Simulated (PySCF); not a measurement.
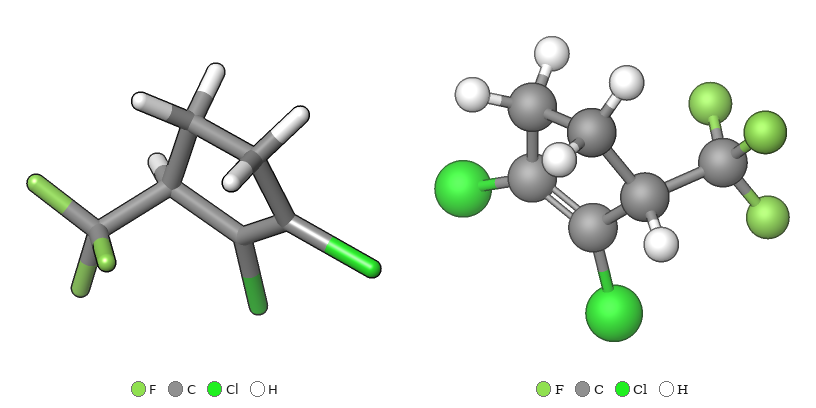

The same structure drawn twice, from different directions.

Description:

Formula C6H5Cl2F3. SMILES: `FC(F)(F)[C@H]1CCC(Cl)=C1Cl`. Independent rings (smallest set): 1 of 5 members. Among its groups: alkene, C–F bond, C–Cl bond. This geometry has C1 symmetry. Coordination: 4 C tetrahedral; 2 C trigonal planar.

More results for the same structure follow; atom numbers are the same in all pictures, views and colours differ. The computed structure is the end point of a PBE0-D3(BJ)/def2-SVP optimisation. No frequency run is at hand to confirm it as a minimum.

### Geometry

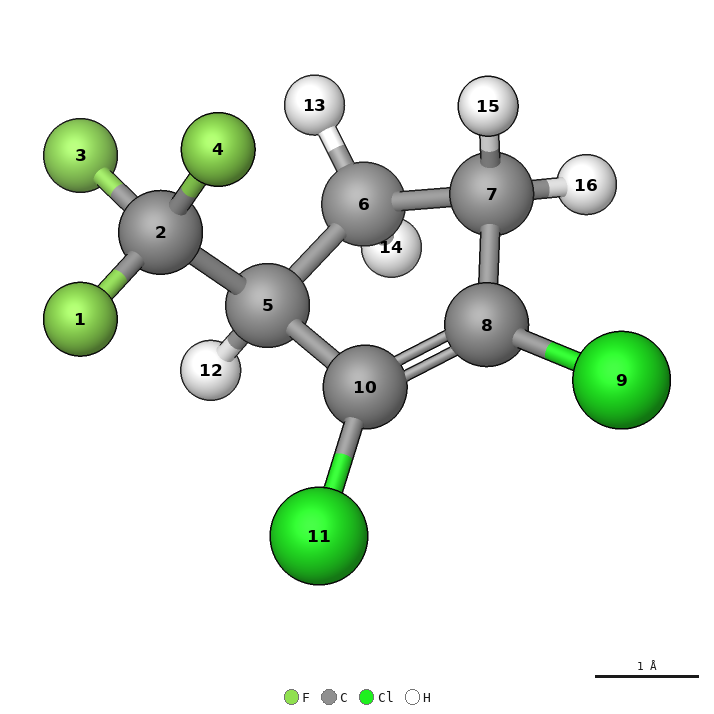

No frequency run is at hand to confirm it as a minimum.

What are the angles F1–C2–F3, F1–C2–C5, C2–C5–C10, C2–C5–H12, C5–C6–H14, C6–C5–C10, C6–C7–C8, C6–C7–H15, C7–C8–Cl9, C7–C8–C10, C8–C7–H16, Cl9–C8–C10?

| angle | degrees |
| --- | --- |
| F1–C2–F3 | 107.5 |
| F1–C2–C5 | 112.1 |
| C2–C5–C10 | 112.3 |
| C2–C5–H12 | 106.0 |
| C5–C6–H14 | 108.2 |
| C6–C5–C10 | 102.3 |
| C6–C7–C8 | 102.4 |
| C6–C7–H15 | 112.7 |
| C7–C8–Cl9 | 122.0 |
| C7–C8–C10 | 112.4 |
| C8–C7–H16 | 111.9 |
| Cl9–C8–C10 | 125.6 |

### Ring current

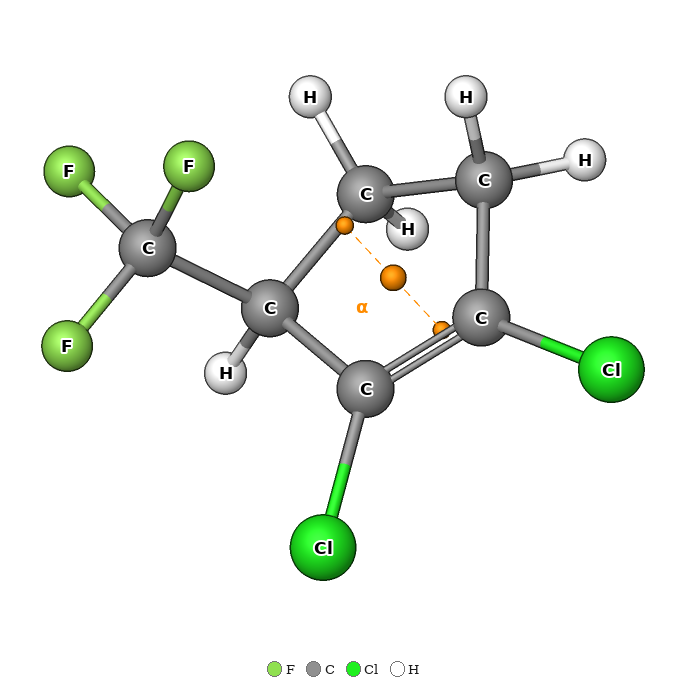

The small points mark where nucleus-independent chemical shifts (NICS) were computed: at the centre of each lettered ring and 1 Å above and below it. No frequency run is at hand to confirm it as a minimum. Method: GIAO PBE0/pcSseg-1 NMR shielding, non-relativistic, IEF-PCM benzene (PySCF 2.14.0).

Give NICS(0), NICS(1) and the out-of-plane component NICS(1)zz for each ring (means of the two sides).

```json
{"ring": "α", "members": "C5", "NICS(0)": "−4.2", "NICS(1)": "−3.1", "NICS(1)zz": "−2.1"}
```

Values in ppm.

Question: What do the values say about the ring currents?

Answer: Ring α: weak, as in a non-aromatic ring. NICS is one index among several.

### Electronic properties

No frequency run is at hand to confirm it as a minimum. Level of theory: PBE0/pcSseg-1 in chloroform (IEF-PCM) (PySCF 2.14.0).

Question: What is the LUMO energy (Kohn–Sham orbital)?

Answer: −0.46 eV.

Question: Estimate the dipole moment.

Answer: 3.37 D.

Question: What is the HOMO energy (Kohn–Sham orbital)?

Answer: −7.15 eV.

### Quadrupole coupling

No frequency run is at hand to confirm it as a minimum. Electric field gradients from the ground-state density, PBE0/pcSseg-1 in benzene (IEF-PCM) (PySCF 2.14.0), non-relativistic apart from any core potentials.

Give the largest field-gradient component, the quadrupole coupling constant and the asymmetry for 35Cl at Cl9 (Q = −81.7 mb), 35Cl at Cl11 (Q = −81.7 mb), 2H at H12 (Q = 2.86 mb), 2H at H13 (Q = 2.86 mb).

| atom | V_zz (a.u.) | e²qQ/h (MHz) | η |
| --- | --- | --- | --- |
| Cl9 | 3.882 | −74.5 | 0.14 |
| Cl11 | 3.958 | −76.0 | 0.12 |
| H12 | 0.277 | 0.186 | 0.03 |
| H13 | 0.287 | 0.193 | 0.03 |

Wall times with 16 atoms in the input: PBE0/pcSseg-1 NMR shielding (2 runs), 1.9 to 2.1 min each; PBE0-D3(BJ)/def2-SVP geometry optimisation, 13 min. They ran on one thread (processor not recorded). Each time covers all that its run computed.
